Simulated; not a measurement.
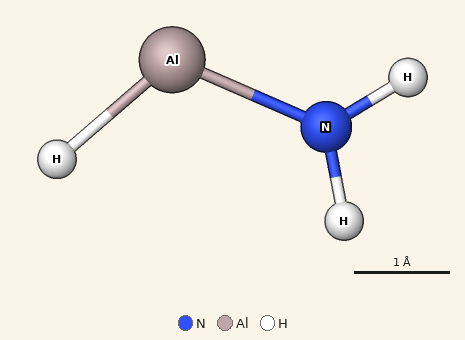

Fig. 1: The starting structure (ball-and-stick view, seen on its broad side). Sticks mark near contacts.

## Geometry relaxation of AlNH₃

AlNH₃, multiplicity 2, computed with HF/3-21G, UHF.

The geometry comes from this level: PBE0-D4/def2-TZVP. Figures and captions count atoms from 1; the log counts them from 0 in places.

The program's output
```
The last accepted step is kept in runs//last_step.txt (removed where the run ends without a failure and the disk answers)
Functional definition: HF
  name "HF"
  exchange = exact_x
  correlation = 0
359 factors; integrals over basis functions are off by at most 2.8e-4 eV
mean field evaluation 1: about -8065.2317 eV, gradient 2.1e1 eV
mean field evaluation 2: about -8065.2331 eV, gradient 2.1e1 eV
mean field evaluation 4: about -8067.3623 eV, gradient 1.6e0 eV
mean field evaluation 8: about -8067.4258 eV, gradient 9.8e-3 eV
mean field -8067.42575705 eV, -296.4724282739 hartree, gradient 2.0e-5 eV, S^2 0.755066; 0 other end points of the search recorded, 0 dependent functions left out
the calculation of the forces begins
reference -8067.42575705 eV, -296.4724282739 hartree; 12, 11 occupied and 16, 17 virtual orbitals, 359 factors
relax step   1: F+E_penalty+E_count = -8067.42575705 eV  Δ(F+E_penalty+E_count) = +0.000e0 eV  max|allowed force component| = 3.715e-1 eV/Å  Δτ_max = 0.0000 Å  (39 SCF iters, accepted)
these checks for a lower state are left out or cut short: starts, cluster_reference, orbital_swaps, neighbouring_geometries, increment
359 factors; integrals over basis functions are off by at most 2.8e-4 eV
mean field evaluation 16: about -8067.4281 eV, gradient 1.9e-5 eV
mean field -8067.42806000 eV, -296.4725129057 hartree, gradient 4.5e-5 eV, S^2 0.755182; 0 other end points of the search recorded, 0 dependent functions left out
the calculation of the forces begins
reference -8067.42806000 eV, -296.4725129057 hartree; 12, 11 occupied and 16, 17 virtual orbitals, 359 factors
relax step   2: F+E_penalty+E_count = -8067.42806000 eV  Δ(F+E_penalty+E_count) = -2.303e-3 eV  max|allowed force component| = 1.241e-1 eV/Å  Δτ_max = 0.0087 Å  (27 SCF iters, accepted)
these checks for a lower state are left out or cut short: starts, cluster_reference, orbital_swaps, neighbouring_geometries, increment
359 factors; integrals over basis functions are off by at most 2.8e-4 eV
mean field -8067.42700208 eV, -296.4724740280 hartree, gradient 4.8e-5 eV, S^2 0.755215; 0 other end points of the search recorded, 0 dependent functions left out
the calculation of the forces begins
reference -8067.42700208 eV, -296.4724740280 hartree; 12, 11 occupied and 16, 17 virtual orbitals, 359 factors
relax step   3: F+E_penalty+E_count = -8067.42700208 eV  Δ(F+E_penalty+E_count) = +1.058e-3 eV  max|allowed force component| = 1.041e-1 eV/Å  Δτ_max = 0.0174 Å  (26 SCF iters, rejected (line search))
these checks for a lower state are left out or cut short: starts, cluster_reference, orbital_swaps, neighbouring_geometries, increment
359 factors; integrals over basis functions are off by at most 2.8e-4 eV
mean field -8067.42823179 eV, -296.4725192189 hartree, gradient 4.6e-5 eV, S^2 0.755180; 0 other end points of the search recorded, 0 dependent functions left out
the calculation of the forces begins
reference -8067.42823179 eV, -296.4725192189 hartree; 12, 11 occupied and 16, 17 virtual orbitals, 359 factors
relax step   4: F+E_penalty+E_count = -8067.42823179 eV  Δ(F+E_penalty+E_count) = -1.718e-4 eV  max|allowed force component| = 3.716e-2 eV/Å  Δτ_max = 0.0087 Å  (27 SCF iters, accepted)
these checks for a lower state are left out or cut short: starts, cluster_reference, orbital_swaps, neighbouring_geometries, increment
359 factors; integrals over basis functions are off by at most 2.8e-4 eV
mean field evaluation 32: about -8067.4282 eV, gradient 4.6e-5 eV
mean field -8067.42818749 eV, -296.4725175910 hartree, gradient 4.6e-5 eV, S^2 0.755232; 0 other end points of the search recorded, 0 dependent functions left out
the calculation of the forces begins
reference -8067.42818749 eV, -296.4725175910 hartree; 12, 11 occupied and 16, 17 virtual orbitals, 359 factors
relax step   5: F+E_penalty+E_count = -8067.42818749 eV  Δ(F+E_penalty+E_count) = +4.430e-5 eV  max|allowed force component| = 2.627e-2 eV/Å  Δτ_max = 0.0070 Å  (27 SCF iters, rejected (line search))
these checks for a lower state are left out or cut short: starts, cluster_reference, orbital_swaps, neighbouring_geometries, increment
359 factors; integrals over basis functions are off by at most 2.8e-4 eV
mean field -8067.42832329 eV, -296.4725225815 hartree, gradient 4.9e-5 eV, S^2 0.755206; 0 other end points of the search recorded, 0 dependent functions left out
the calculation of the forces begins
reference -8067.42832329 eV, -296.4725225815 hartree; 12, 11 occupied and 16, 17 virtual orbitals, 359 factors
relax step   6: F+E_penalty+E_count = -8067.42832329 eV  Δ(F+E_penalty+E_count) = -9.150e-5 eV  max|allowed force component| = 3.616e-3 eV/Å  Δτ_max = 0.0034 Å  (20 SCF iters, accepted)
these checks for a lower state are left out or cut short: starts, cluster_reference, orbital_swaps, neighbouring_geometries, increment
359 factors; integrals over basis functions are off by at most 2.8e-4 eV
mean field -8067.42833070 eV, -296.4725228538 hartree, gradient 3.5e-5 eV, S^2 0.755209; 0 other end points of the search recorded, 0 dependent functions left out
the calculation of the forces begins
reference -8067.42833070 eV, -296.4725228538 hartree; 12, 11 occupied and 16, 17 virtual orbitals, 359 factors
relax step   7: F+E_penalty+E_count = -8067.42833070 eV  Δ(F+E_penalty+E_count) = -7.410e-6 eV  max|allowed force component| = 1.046e-3 eV/Å  Δτ_max = 0.0020 Å  (19 SCF iters, accepted)
```

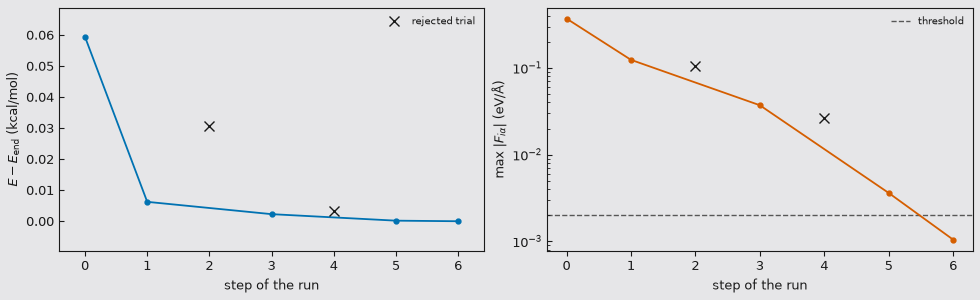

Fig. 2: Progress of the relaxation, step by step (the first geometry is step 0 here and step 1 in the log). H5 moves most after the best rigid fit: 0.011 Å. By element the largest moves are H 0.011 Å, N 0.007 Å, Al 0.003 Å. Among the contacts that change: Al2–H5 1.604 → 1.616 Å, N1–Al2 1.774 → 1.781 Å, N1–H3 1.007 → 1.003 Å. The energy falls by 0.06 kcal/mol in 6 geometry steps. Largest force component: 0.37 eV/Å at the start, 0.001 eV/Å at the end. The line search rejected the trial steps at points 2, 4 (counted from 0) and went back. (Atoms are counted from 1 in the order of the input.)

```
359 factors; integrals over basis functions are off by at most 2.8e-4 eV
mean field -8067.42833070 eV, -296.4725228538 hartree, gradient 3.5e-5 eV, S^2 0.755209; 1 other end points of the search recorded, 0 dependent functions left out
the calculation of the forces begins
reference -8067.42833070 eV, -296.4725228538 hartree; 12, 11 occupied and 16, 17 virtual orbitals, 359 factors
Total energy: -8067.42833070 eV, -296.4725228538 hartree
Atom 0 at    -0.121081    -0.666277     0.174692 Å, force     0.000498     0.001046     0.000049 eV/Å
Atom 1 at     0.838656     0.832663     0.122881 Å, force     0.000460    -0.000494    -0.000441 eV/Å
Atom 2 at     0.149820    -1.503967     0.655394 Å, force    -0.000326    -0.000380     0.000573 eV/Å
Atom 3 at    -1.011017    -0.787954    -0.275510 Å, force    -0.000251    -0.000486    -0.000497 eV/Å
Atom 4 at     0.193621     2.051935    -0.718856 Å, force    -0.000381     0.000314     0.000317 eV/Å
Dipole moment:    -0.005830    -0.259918     0.099219 e Å
```

Trajectory as extended XYZ (Å, eV, eV/Å), 7 frames, from step=1 to step=7
```
5
Properties=species:S:1:pos:R:3:forces:R:3 step=1 energy=-8067.42576
N    -0.1166   -0.6608    0.1751   -0.2619  -0.3715  -0.0013
Al    0.8366    0.8339    0.1208    0.1735   0.0411   0.0810
H     0.1485   -1.5053    0.6555   -0.0216   0.1756  -0.0807
H    -1.0103   -0.7828   -0.2774    0.1715   0.0357   0.0822
H     0.1918    2.0414   -0.7154   -0.0615   0.1191  -0.0812
5
Properties=species:S:1:pos:R:3:forces:R:3 step=2 energy=-8067.42806
N    -0.1178   -0.6649    0.1747   -0.1084  -0.1241  -0.0027
Al    0.8388    0.8326    0.1226    0.0553   0.0491   0.0095
H     0.1469   -1.5055    0.6554    0.0185   0.0445  -0.0107
H    -1.0092   -0.7852   -0.2755    0.0408   0.0189   0.0119
H     0.1914    2.0495   -0.7186   -0.0062   0.0117  -0.0081
5
Properties=species:S:1:pos:R:3:forces:R:3 step=3 energy=-8067.42700 accepted=F
N    -0.1273   -0.6609    0.1888    0.0365  -0.0536  -0.1041
Al    0.8405    0.8322    0.1215   -0.0165   0.0169   0.0198
H     0.1513   -1.5079    0.6486   -0.0043   0.0229   0.0435
H    -1.0072   -0.7881   -0.2795   -0.0219   0.0237   0.0339
H     0.1926    2.0511   -0.7208    0.0062  -0.0099   0.0069
5
Properties=species:S:1:pos:R:3:forces:R:3 step=4 energy=-8067.42823
N    -0.1223   -0.6678    0.1741    0.0004   0.0372  -0.0108
Al    0.8357    0.8327    0.1207    0.0184  -0.0198   0.0173
H     0.1518   -1.5031    0.6569   -0.0101  -0.0101  -0.0031
H    -1.0125   -0.7911   -0.2753    0.0074  -0.0125   0.0077
H     0.1973    2.0558   -0.7178   -0.0162   0.0053  -0.0112
5
Properties=species:S:1:pos:R:3:forces:R:3 step=5 energy=-8067.42819 accepted=F
N    -0.1228   -0.6649    0.1729    0.0261  -0.0073   0.0188
Al    0.8406    0.8319    0.1236   -0.0263  -0.0024  -0.0138
H     0.1515   -1.5004    0.6557   -0.0148  -0.0134  -0.0038
H    -1.0129   -0.7900   -0.2761    0.0085   0.0097   0.0006
H     0.1935    2.0499   -0.7175    0.0065   0.0133  -0.0019
5
Properties=species:S:1:pos:R:3:forces:R:3 step=6 energy=-8067.42832
N    -0.1216   -0.6665    0.1742    0.0020  -0.0021   0.0034
Al    0.8380    0.8324    0.1221    0.0036   0.0010   0.0013
H     0.1504   -1.5033    0.6561   -0.0036   0.0014  -0.0032
H    -1.0116   -0.7897   -0.2754    0.0007   0.0004  -0.0003
H     0.1948    2.0535   -0.7183   -0.0028  -0.0007  -0.0013
5
Properties=species:S:1:pos:R:3:forces:R:3 step=7 energy=-8067.42833
N    -0.1211   -0.6663    0.1747    0.0005   0.0010   0.0000
Al    0.8387    0.8327    0.1229    0.0005  -0.0005  -0.0004
H     0.1498   -1.5040    0.6554   -0.0003  -0.0004   0.0006
H    -1.0110   -0.7880   -0.2755   -0.0003  -0.0005  -0.0005
H     0.1936    2.0519   -0.7189   -0.0004   0.0003   0.0003
```

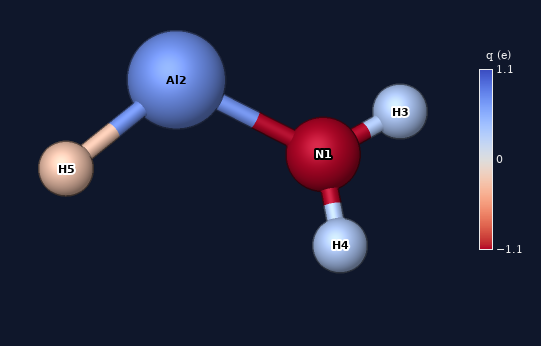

Fig. 3: Mulliken charges, as the colour of each atom (ball-and-stick view, seen at a tilt; atoms are numbered from 1 in the order of the input; Mulliken charges depend strongly on the basis). By element: N −1.09, Al +0.71 and H −0.26 to +0.32 e.

This output came from the following input.

The input
```yaml
crystal:
  periodic: [false, false, false]
  atoms:
    - {symbol: N, position_ang: [-0.116600, -0.660800, 0.175100]}
    - {symbol: Al, position_ang: [0.836600, 0.833900, 0.120800]}
    - {symbol: H, position_ang: [0.148500, -1.505300, 0.655500]}
    - {symbol: H, position_ang: [-1.010300, -0.782800, -0.277400]}
    - {symbol: H, position_ang: [0.191800, 2.041400, -0.715400]}
basis:
  gaussian:
    orbitals: 3-21G.json
total_charge: 0
magnetization:
  spin_polarized: true
  initial_magnetization: 1
output:
  orbitals: {seedname: orbitals}
hamiltonian:
  xc: hf
relax:
  f_tol: 0.002
```

Launched with:
```bash
dft run input.yaml --threads 1 --pin off --max-ram 3480MiB --events-out events.jsonl --progress --plain --runs-dir runs
```

Results in brief

| quantity | value |
| --- | --- |
| outcome | converged |
| total energy | −296.472523 hartree |
| basis functions | 28 |
| largest force | 0.001 eV/Å |
| ⟨S²⟩ | 0.755 |
| SCF solution under orbital rotations | stable |
| HOMO (either spin) | −7.86 eV |
| LUMO (either spin) | 1.30 eV |
| dipole moment | 1.34 D |
| hardware | 1 thread of Arm Neoverse V2, 112 GiB of memory available, shared host |
| wall time | 1.6 s |
| peak memory | 0.084 GiB |
